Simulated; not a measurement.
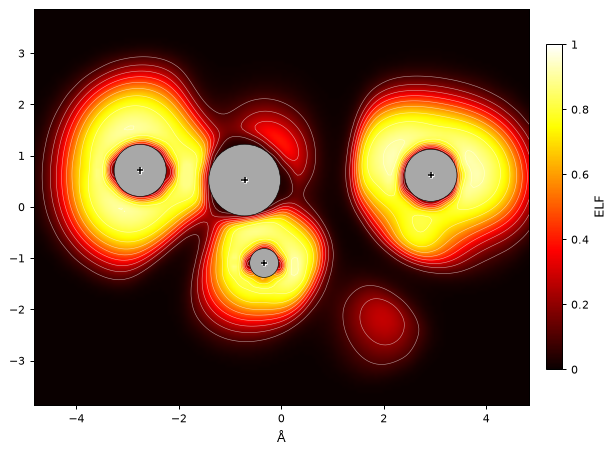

The electron localisation function on a plane through atoms (crosses mark nuclei in the plane; grey discs cover the cores).

These are results of RKS PBE0-D4/def2-TZVPP, not measurements.

Candidates:
A. CH₆AlN···AsH₃
B. C₂H₅OSi (charge +1)
C. ClH₃OSi···HCl···HF

> Which candidate gave the map?

Candidate C: ClH₃OSi···HCl···HF on the plane of atoms Cl5, Si1 and O7, which holds Si, Cl and O. Si–O (1.66 Å): the ELF peaks at about 0.90 between the atoms: a shared but strongly polarised pair. Si–Cl (2.05 Å): the ELF peaks at about 0.90 between the atoms, as expected for a polar covalent bond.

Time and hardware: 3 timed runs behind this (PBE0-D4/def2-TZVPP) took 1.9 to 3.5 s of wall time each, on 2 to 8 threads of various AMD EPYC, Arm Neoverse and Intel Xeon processors. Shared hosts; development build.
